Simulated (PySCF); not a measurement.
## Run report: C₂H₁₀AsNSi, excited-state calculation

C₂H₁₀AsNSi, computed with TDDFT PBE0/def2-SVPD, vertical, gas phase, core orbitals frozen in the response (PySCF 2.14.0).

The geometry comes from this level: GFN2-xTB.

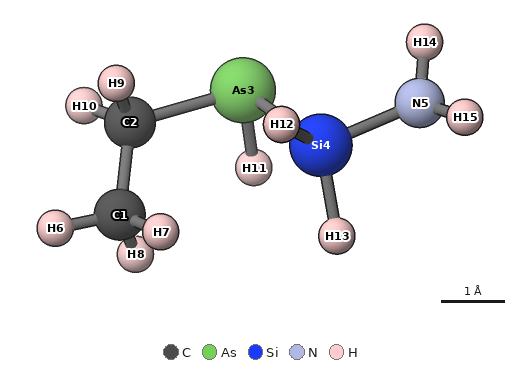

**Figure 1.** The structure (ball-and-stick view, seen at a tilt; atoms are numbered from 1 in the order of the input).

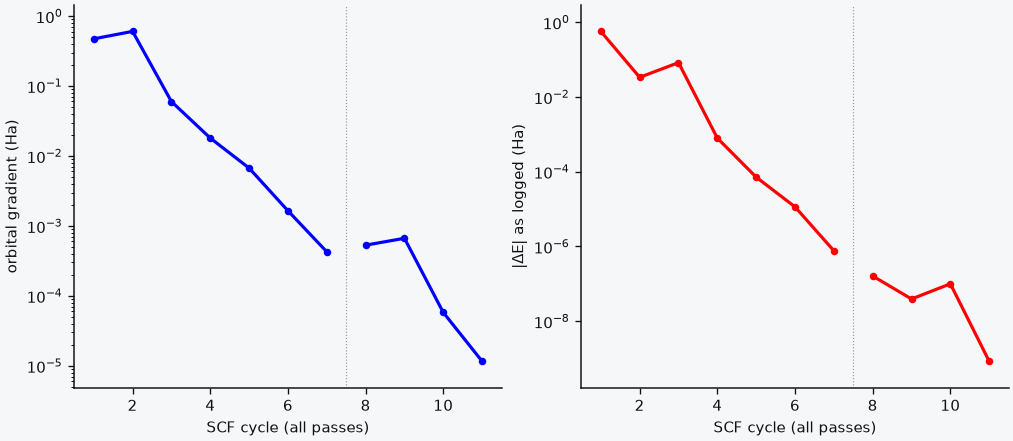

**Figure 2.** Convergence of the self-consistent field: orbital gradient and size of the energy change against the SCF cycle. The dotted line marks the change from a coarse to the final integration grid. The first 7 cycles use a coarse grid, the final grid takes over at cycle 8, and the field converges after 11 cycles in all.

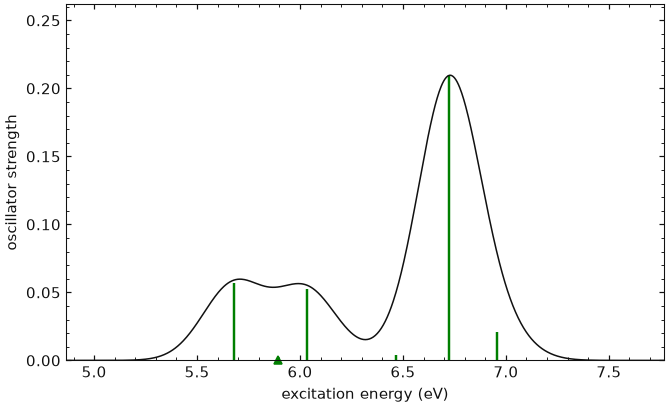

**Figure 3.** Computed excitations as sticks (degenerate states added up, dark ones marked on the axis), with a Gaussian envelope of 0.35 eV full width at half maximum, scaled to the tallest. Of the 6 states the lowest lies at 5.68 eV (f = 0.057); the strongest line is at 6.72 eV, or 184 nm (f = 0.210).

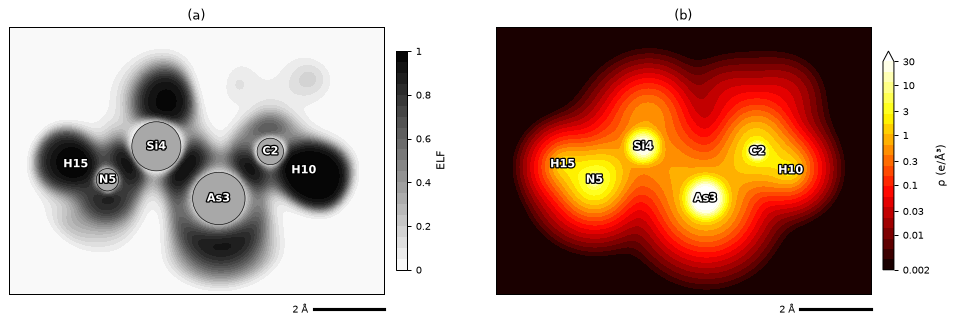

**Figure 4.** (a) ELF; (b) electron density on the plane of atoms As3, C2 and H10. Grey discs, where drawn, cover atomic cores. Si–As (2.33 Å): ρ at the midpoint is about 0.69 e/Å³; the ELF peaks at about 0.95 between the atoms, which marks localised, shared-pair bonding.

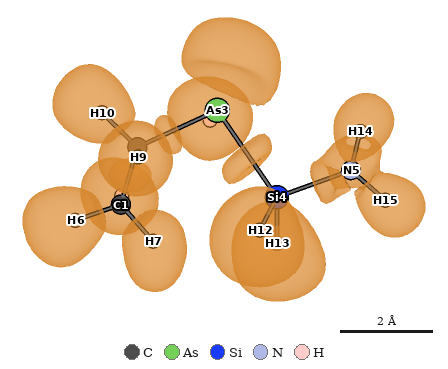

**Figure 5.** Isosurface of the electron localisation function at 0.8 (orange), seen face on. Core shells and regions of very low density are left out. Along the contacts the grid gives the following. C–C (1.52 Å): the ELF peaks at about 0.95 between the atoms, which marks a shared electron pair.

The input and output of the run follow.

### Input
```
{"job": {"kind": "uv", "xc": "PBE0", "basis": "def2-SVPD", "nstates": 6, "ntriplets": 2}, "charge": 0, "multiplicity": 1}
C     -2.001184    -0.639294     0.075281
C     -1.640870     0.797919    -0.272228
As     0.014698     1.020181    -1.349023
Si     1.444828    -0.203595     0.020561
N      3.025957     0.182948    -0.556430
H     -2.951898    -0.683931     0.607445
H     -1.236841    -1.090914     0.705686
H     -2.092008    -1.239294    -0.830390
H     -1.516455     1.382965     0.645301
H     -2.469003     1.256399    -0.823986
H     -0.267189    -0.155350    -2.248636
H      1.225185     0.137149     1.449328
H      1.408568    -1.671925    -0.048146
H      3.227966     1.138544    -0.806033
H      3.823833    -0.223812    -0.096299
```

The first line tells a small driver script what to run in PySCF; the rest is the geometry in Å.

Launch command:
```bash
OMP_NUM_THREADS=1 python <driver script> task.json out
```

### The program's output
```
coarse grid: 53944 points
cycle   1  E = -2661.3154179599  dE = -5.671e-01  |g| = 4.713e-01  |ddm| = 4.764e+00
cycle   2  E = -2661.2819606497  dE =  3.346e-02  |g| = 6.026e-01  |ddm| = 1.435e+00
cycle   3  E = -2661.3646936590  dE = -8.273e-02  |g| = 5.981e-02  |ddm| = 7.301e-01
cycle   4  E = -2661.3654828987  dE = -7.892e-04  |g| = 1.800e-02  |ddm| = 1.090e-01
cycle   5  E = -2661.3655543037  dE = -7.141e-05  |g| = 6.700e-03  |ddm| = 2.986e-02
cycle   6  E = -2661.3655657180  dE = -1.141e-05  |g| = 1.645e-03  |ddm| = 1.118e-02
cycle   7  E = -2661.3655664833  dE = -7.653e-07  |g| = 4.264e-04  |ddm| = 2.572e-03
final grid: 112128 points
cycle   8  E = -2661.3656141521  dE = -1.616e-07  |g| = 5.301e-04  |ddm| = 9.530e-03
cycle   9  E = -2661.3656141130  dE =  3.913e-08  |g| = 6.650e-04  |ddm| = 1.605e-03
cycle  10  E = -2661.3656142127  dE = -9.967e-08  |g| = 5.786e-05  |ddm| = 7.879e-04
cycle  11  E = -2661.3656142135  dE = -8.431e-10  |g| = 1.161e-05  |ddm| = 8.924e-05
converged SCF energy = -2661.3656142135

Static polarisability (au): isotropic 93.978, principal 78.711 93.910 109.313

Singlet excitations
state   eV       nm        f      main configurations
  1   5.6771    218.4   0.05727   H->L 0.73, H->L+1 0.20
  2   5.8940    210.4   0.00192   H-1->L 0.56, H->L+1 0.38
  3   6.0323    205.5   0.05269   H->L+1 0.39, H-1->L 0.36, H->L 0.20
  4   6.4678    191.7   0.00393   H-1->L+1 0.94
  5   6.7232    184.4   0.20962   H->L+2 0.78, H->L+3 0.13
  6   6.9545    178.3   0.02081   H->L+3 0.72, H->L+2 0.16

Triplet excitations (Tamm-Dancoff, eV): 4.9157 5.1906
```

### Results in brief

| quantity | value |
| --- | --- |
| outcome | converged |
| total energy | −2661.365614 hartree |
| HOMO | −6.89 eV |
| LUMO | −0.12 eV |
| dipole moment | 0.86 D |
| mean polarisability | 93.98 a.u. |
| lowest singlet excitation | 5.68 eV |
| hardware | 1 CPU thread, shared host |
| wall time | 33 s |
| peak memory | 0.83 GiB |

Spin–orbit coupling is left out, which matters for the heavy atoms.

Hardware used: one thread of Arm Neoverse V2. The machine was shared with other jobs.
